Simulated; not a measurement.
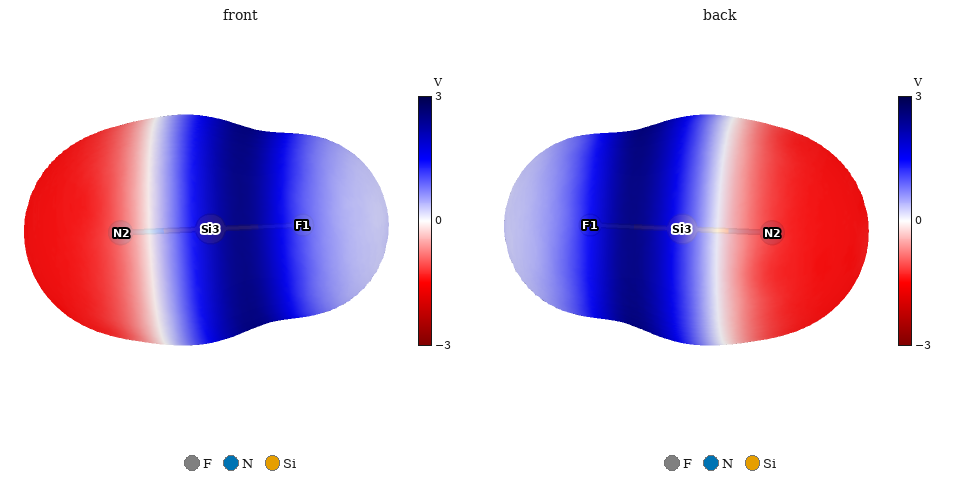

*FNSi (SMILES N#[Si]F). The electrostatic potential painted on the density surface at 0.002 e/bohr³, seen from the front and from behind; red is negative and blue positive.*

Geometry: PBE0-D3(BJ)/def2-SVP.

These are results of isolated molecule in a Gaussian basis; Kohn-Sham density functional theory, functional PBE0, not measurements.

Input file:

```
basis:
  gaussian: {orbitals: def2-TZVPD}
crystal:
  periodic: [false, false, false]
  atoms:
    - symbol: F
      position_ang: [0.000000, 0.000000, -1.588429]
    - symbol: N
      position_ang: [0.000000, 0.000000, 1.576000]
    - symbol: Si
      position_ang: [0.000000, 0.000000, 0.012429]
hamiltonian: {xc: {name: PBE0}}
output: {forces: true, orbitals: {seedname: orbitals}}
```

Command:

```sh
dft run input.yaml --threads 1 --pin off --max-ram 2610MiB --events-out events.jsonl --progress --plain --runs-dir runs
```

Q: Which sites attract a positive test charge, and which a negative one?

A: A positive charge is drawn to the negative regions and a negative charge to the positive ones. The most negative region (about −1.4 V) lies over N2, the most positive (about +2.5 V) over Si3. N2 is a likely acceptor of a hydrogen bond.

Run time: the run behind this (3 atoms in its input) took 3.9 s on one thread of Arm Neoverse N1. The host was shared with other jobs. The program was a development build.
